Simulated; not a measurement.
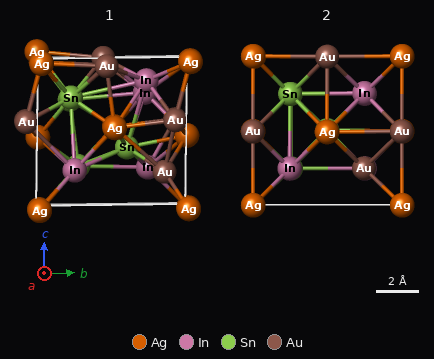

Two geometries of crystalline InAgSnAu (a generated structure, set up in P1) (coarse preliminary run), drawn at one scale. One is the start of a relaxation, the other its converged end. Style: ball-and-stick. Shown: the cell of the calculation (origin shifted), along the a axis.

All numbers below come from DFT PBE, scalar-relativistic, plane waves, PAW. Set-up: plane-wave cutoff 420 eV; k-point mesh 2 × 2 × 2; occupations gaussian; smearing width 0.1 eV; mesh shifted by (0.5, 0.5, 0.5); no spin polarisation; cell and atoms relaxed; force threshold 0.04 eV/Å; at most 50 steps.

Question: Which one is relaxed?

Answer: Structure 1 is the relaxed one. Case: elements placed on the bcc lattice with unlike neighbours. The atom that moves furthest relative to the cell is a Sn atom (1.14 Å along [1 2 −2]). By element the largest moves are Sn 1.14 Å, Au 0.86 Å, In 0.67 Å, Ag 0.55 Å. Cell: a 7.148 → 7.218 Å (+1.0 %), b 7.148 → 7.153 Å (+0.1 %), c 7.148 → 7.056 Å (−1.3 %), α 90.0° → 88.6°, β 90.0° → 90.9°, γ 90.0° → 89.7°. Volume −0.3 %. Near-neighbour distances that change, for instance: Sn–Sn 3.068 → 4.090 Å, Au–Au 3.112 → 3.987 Å, Au–Au 3.069 → 3.912 Å, Sn–Sn 3.049 → 3.848 Å. Bond angles that change, for instance: Sn–Au–Au 179.2° → 135.9°, In–Sn–In 178.6° → 140.3°, Ag–Au–Ag 178.9° → 142.3°. The space group stays P1 (No. 1). Over 15 accepted moves (17 points after the start) the energy falls by 90.4 meV per atom. The largest force component goes from 0.89 to 0.031 eV/Å. The pressure goes from −1.34 to 0.00 GPa. The line search rejected the trial step at point 15 of the run. At 1 point the geometry stayed and the basis and grid were re-selected for the new cell (energy shift of less than 0.05 meV per atom at most each time).

The PBE cell relaxation behind this (16 atoms in its input) took 2.2 min of wall time on 4 threads of Intel Xeon 6975P-C (Granite Rapids). The command was `dft run input.yaml --threads 4 --pin off --max-ram 9216MiB --backend cpu --events-out ev --progress --plain --runs-dir out`. The host was shared, so the time is rough. The program was a development build.
